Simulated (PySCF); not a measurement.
**NMR shielding calculation of C4H9P**

The run: NMR shielding calculation of C4H9P, SMILES CPC1CC1. Method and program: GIAO BP86/pcSseg-1 NMR shielding, non-relativistic, IEF-PCM tetrahydrofuran (PySCF 2.14.0).

The geometry comes from this level: GFN2-xTB. It belongs to a series of runs on one base structure; here: solvent tetrahydrofuran; BP86/pcSseg-1. Figures and captions count atoms from 1; the log counts them from 0 in places.

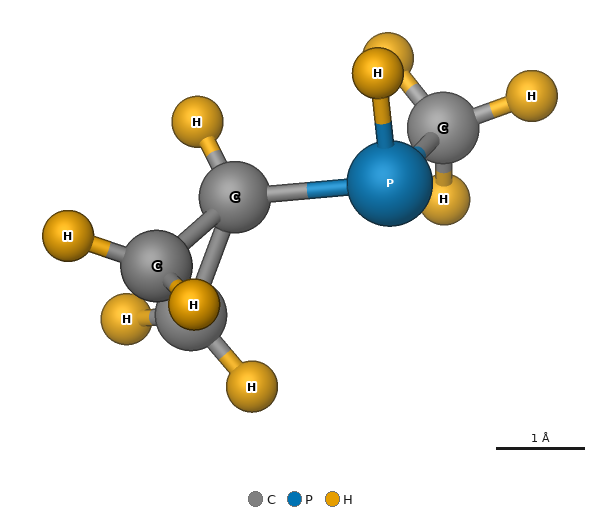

Figure 1. The structure as given in the input (ball-and-stick view, seen at a tilt). Bond lengths as drawn: C–C 1.49 to 1.50 Å, C–H 1.08 to 1.09 Å, C–P 1.84 to 1.85 Å and H–P 1.40 Å.

## Input
```
{"job": {"kind": "nmr", "xc": "BP86", "basis": "pcSseg-1", "solvent": "tetrahydrofuran", "pop": false}, "charge": 0, "multiplicity": 1}
C      2.194372    -0.230338     0.390980
P      0.878040     1.059941     0.206710
C     -0.459658    -0.029684    -0.427098
C     -1.867765     0.491383    -0.442156
C     -1.473581    -0.546296     0.554792
H      3.152109     0.259308     0.556159
H      1.964749    -0.844969     1.260708
H      2.254358    -0.862724    -0.493398
H      1.293475     1.491369    -1.062902
H     -0.168258    -0.695839    -1.234100
H     -2.040361     1.495343    -0.083787
H     -2.507339     0.207279    -1.264803
H     -1.380297    -0.241054     1.587327
H     -1.840524    -1.554191     0.429402
```

The first line tells a small driver script what to run in PySCF; the rest is the geometry in Å.

Run on 1 CPU thread, shared host.

Launched with:
```bash
OMP_NUM_THREADS=1 python <driver script> task.json out
```

## What the program printed
```
coarse grid: 11552 points
cycle   1  E = -499.0399995276  dE =  3.488e-01  |g| = 5.396e-01  |ddm| = 3.311e+00
cycle   2  E = -498.9268731755  dE =  1.131e-01  |g| = 8.445e-01  |ddm| = 1.208e+00
cycle   3  E = -499.1192519365  dE = -1.924e-01  |g| = 6.271e-02  |ddm| = 7.954e-01
cycle   4  E = -499.1201322076  dE = -8.803e-04  |g| = 2.984e-02  |ddm| = 1.135e-01
cycle   5  E = -499.1203325522  dE = -2.003e-04  |g| = 7.704e-03  |ddm| = 2.957e-02
cycle   6  E = -499.1203474481  dE = -1.490e-05  |g| = 2.196e-03  |ddm| = 1.108e-02
cycle   7  E = -499.1203485693  dE = -1.121e-06  |g| = 5.460e-04  |ddm| = 3.198e-03
final grid: 105112 points
cycle   8  E = -499.1625719813  dE = -4.469e-05  |g| = 5.692e-03  |ddm| = 3.012e-02
cycle   9  E = -499.1625587416  dE =  1.324e-05  |g| = 8.970e-03  |ddm| = 1.203e-02
cycle  10  E = -499.1625798771  dE = -2.114e-05  |g| = 4.786e-04  |ddm| = 7.848e-03
cycle  11  E = -499.1625799150  dE = -3.784e-08  |g| = 2.668e-04  |ddm| = 8.012e-04
cycle  12  E = -499.1625799322  dE = -1.726e-08  |g| = 5.641e-05  |ddm| = 2.690e-04
cycle  13  E = -499.1625799331  dE = -8.339e-10  |g| = 1.112e-05  |ddm| = 8.452e-05
```

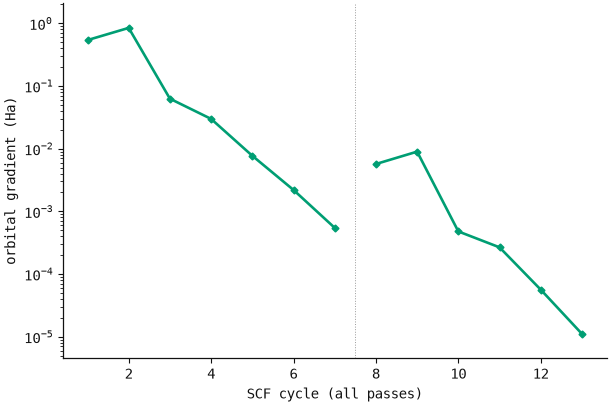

Figure 2. Convergence of the self-consistent field: orbital gradient against the SCF cycle. The dotted line marks the change from a coarse to the final integration grid. The first 7 cycles use a coarse grid, the final grid takes over at cycle 8, and the field converges after 13 cycles in all.

```
converged SCF energy = -499.1625799331

GIAO shielding tensors (ppm)
atom      isotropic    diamagn.    paramagn.     s11        s22        s33       span
  0 C      173.379     252.615     -79.236    158.325    177.003    184.809     26.484
  1 P      390.846     967.514    -576.668    320.043    394.139    458.357    138.314
  2 C      170.887     253.643     -82.756    134.932    160.338    217.391     82.460
  3 C      176.588     253.947     -77.359    146.957    173.263    209.543     62.585
  4 C      175.537     252.022     -76.485    141.953    173.428    211.230     69.277
  5 H       30.599      28.851       1.748     25.867     27.362     38.568     12.701
  6 H       30.427      31.255      -0.827     26.043     28.978     36.261     10.218
  7 H       29.995      31.441      -1.445     25.330     28.362     36.294     10.964
  8 H       27.560      30.465      -2.905     22.697     26.467     33.516     10.819
  9 H       30.626      33.331      -2.705     23.573     28.594     39.711     16.138
 10 H       31.384      31.326       0.058     25.292     28.879     39.980     14.688
 11 H       30.906      30.577       0.329     25.138     26.583     40.997     15.859
 12 H       31.486      31.460       0.026     26.038     28.619     39.802     13.764
 13 H       30.898      30.956      -0.057     25.389     26.470     40.837     15.448
```

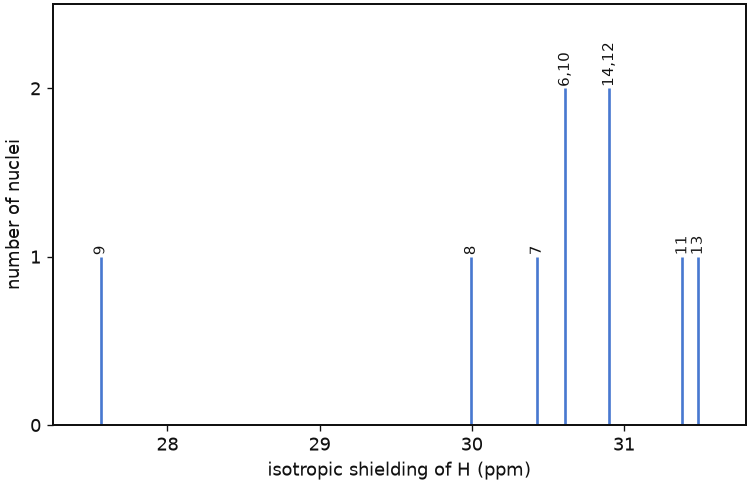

Figure 3. Isotropic shieldings of the hydrogen nuclei in this fixed geometry, labelled by atom number; shielding grows to the right, so chemical shift grows to the left. The least shielded is H9 (27.6 ppm), the most shielded H13 (31.5 ppm).

## Results in brief

- outcome: converged
- total energy: −499.162580 hartree
- HOMO: −5.89 eV
- LUMO: 0.15 eV
- dipole moment: 1.65 D
- isotropic shielding, C: 170.9 to 176.6 ppm
- isotropic shielding, P: 390.8 ppm
- isotropic shielding, H: 27.6 to 31.5 ppm
- wall time: 8.9 s
- peak memory: 0.68 GiB

Settings chosen away from the usual ones: solvent tetrahydrofuran; BP86/pcSseg-1.

Hardware used: one thread of AMD EPYC 7R43. The machine was shared with other jobs.
